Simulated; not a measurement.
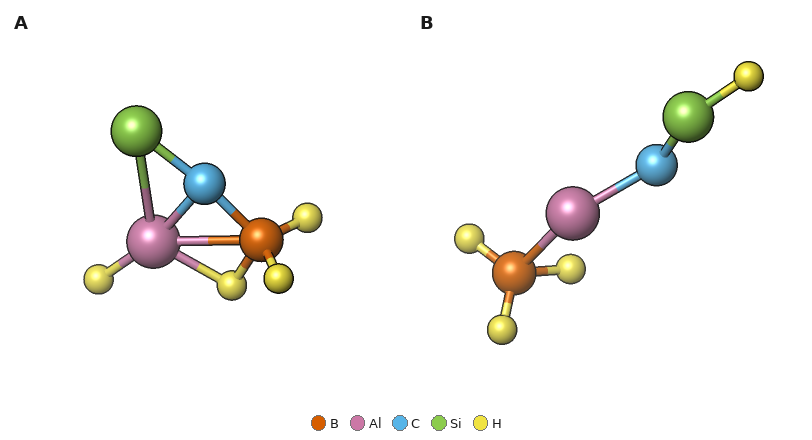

2 stationary structures of one formula. Geometries: PBE-D4/def2-SVP. Electronic energies: PBE-D4/def2-SVP, without zero-point energy. No frequency run is at hand to confirm each as a minimum. Each is one conformer, not always the lowest.

Rank them by energy, lowest first.

Answer. A is lowest (Cs); B lies 51.8 kcal/mol above it.

Cost: of two timed runs behind this (inputs of 8 atoms), the shorter took 29 s of wall time and the longer 50 s, on 2 threads of Arm Neoverse V2. The hosts were shared with other jobs. The program was a development build.
